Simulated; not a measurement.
## Electronic structure of C₃H₇NO₂ in real space

The calculation's input:

```
crystal:
  periodic: [false, false, false]
  atoms:
    - { symbol: "N", position_ang: [-0.7982, 0.8227, 1.1032] }
    - { symbol: C, position_ang: [-0.9412, -0.0993, 0.2465] }
    - { symbol: O, position_ang: [-1.9786, -0.968, 0.2904] }
    - { symbol: C, position_ang: [0.0994, -0.3041, -0.8815] }
    - { symbol: C, position_ang: [1.4604, -0.1806, -0.407] }
    - { symbol: O, position_ang: [1.7709, 1.2079, -0.1295] }
    - { symbol: H, position_ang: [-1.5828, 0.8539, 1.7739] }
    - { symbol: H, position_ang: [-2.5183, -0.7596, 1.0229] }
    - { symbol: H, position_ang: [0.0092, 1.32786, 0.68545] }
    - { symbol: H, position_ang: [-0.1237, -1.3187, -1.262] }
    - { symbol: H, position_ang: [2.1429, -0.5248, -1.137] }
    - { symbol: H, position_ang: [1.6568, -0.742, 0.5411] }
    - { symbol: H, position_ang: [1.0278, 1.5411, 0.4704] }
basis:
  gaussian: { orbitals: def2-SVP }
hamiltonian:
  xc: pbe0
relax:
  f_tol: 0.02
  max_steps: 50
output:
  orbitals: {}
```

Run with:

```sh
dft run input.yaml --threads 2 --pin off --max-ram 3072MiB --backend cpu --events-out ev --progress --plain --runs-dir out
```

The fields are those of the relaxed geometry.

Level of theory: RKS PBE0/def2-SVP.

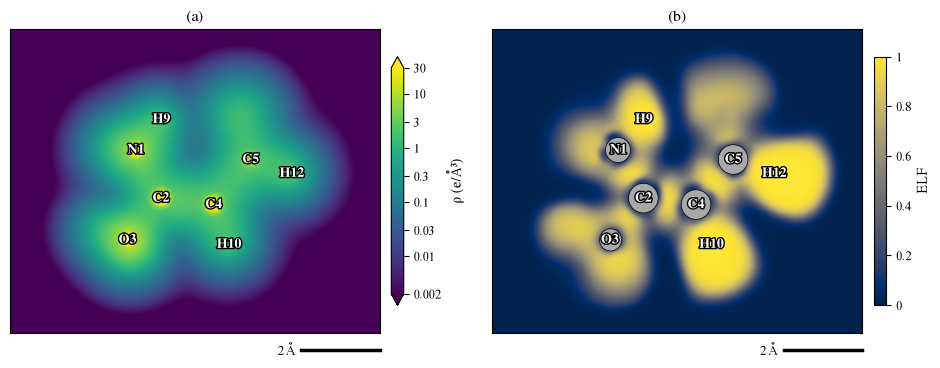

Figure 1. (a) total electron density; (b) ELF on the plane of atoms O3, C2 and C4. Grey discs cover the atomic cores in the ELF map.

What do the fields say about this system?

Answer.
- Atoms in the plane: N, C, O and H.
- C–C (1.35 Å): ρ is about 2.2 e/Å³ halfway; the ELF peaks at about 0.95 between the atoms, as expected for a covalent bond.
- C–O (1.35 Å): ρ is about 2.4 e/Å³ halfway, with its minimum of 2 e/Å³ about 0.5 Å from C; the ELF peaks at about 0.90 between the atoms (a polar covalent bond).
- C–N (1.39 Å): the density is about 2.2 e/Å³ at the midpoint; the ELF peaks at about 0.95 between the atoms; localised, covalent bonding.
- C–C (1.50 Å): ρ is about 1.7 e/Å³ halfway; the ELF peaks at about 0.95 between the atoms, as expected for a covalent bond.
- N–H (1.02 Å): ρ at the midpoint is about 2.8 e/Å³; the ELF climbs to about 1 towards the hydrogen, as it does in any bond to H (an ordinary covalent bond to hydrogen).
- The ELF also peaks beside O3 and O6, away from the bonds: lone-pair regions.

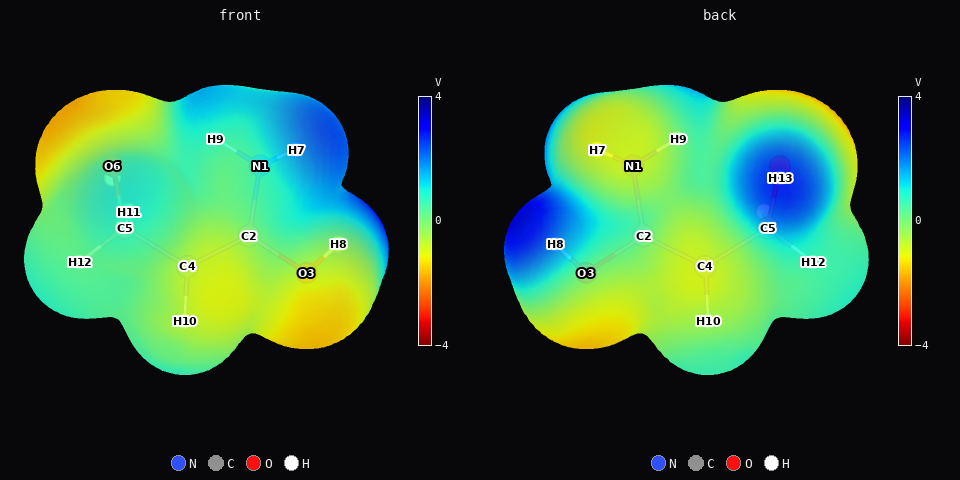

Figure 2. The molecular electrostatic potential painted on the density surface at 0.004 e/bohr³, seen from the front and from behind; the colour scale runs from red (negative) to blue (positive).

Which sites attract a positive test charge, and which a negative one?

Answer. A positive charge is drawn to the negative regions and a negative charge to the positive ones. The most negative region (about −1.8 V) lies over O6, the most positive (about +3.2 V) over H8. O6 is a likely acceptor of a hydrogen bond.

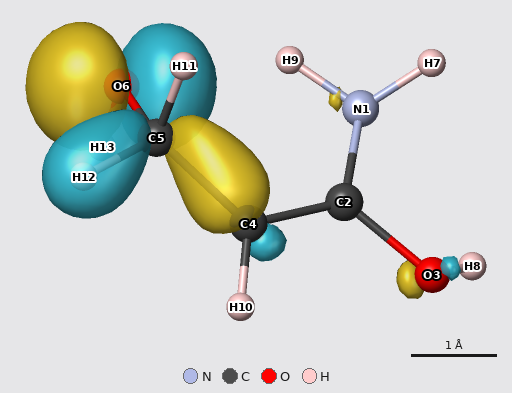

Figure 3. The HOMO−1 at ±0.2 Å⁻³ᐟ² (yellow and cyan are the two phases), seen at a tilt.

Where does this orbital lie, and at what energy?

Answer. Its weight (Hirshfeld) is mainly on O6 (about 60 %), C5 (about 10 %), H12 (about 10 %) and C4 (about 10 %). Its energy is −7.90 eV.

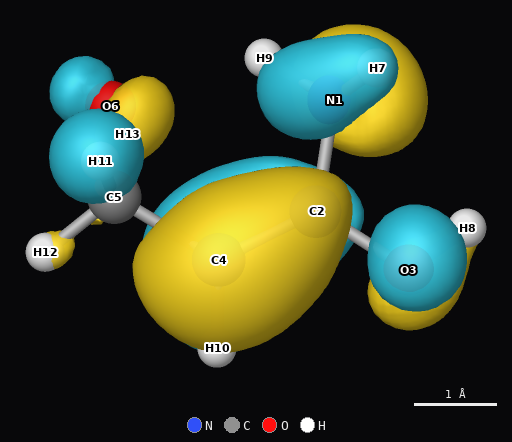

Figure 4. The HOMO at ±0.1 Å⁻³ᐟ² (yellow and cyan are the two phases), seen across its widest extent.

Describe this orbital and give its energy.

Answer. It lies mainly on C4 (about 40 %), C2 (about 20 %), N1 (about 15 %) and O3 (about 10 %). Its energy is −5.77 eV.

Cost: the PBE0/def2-SVP relaxation behind this (13 atoms in its input) took 87 s of wall time on 2 threads of Arm Neoverse V2, with a peak memory of 0.27 GiB. The host was shared, so the time is rough. The program was a development build.
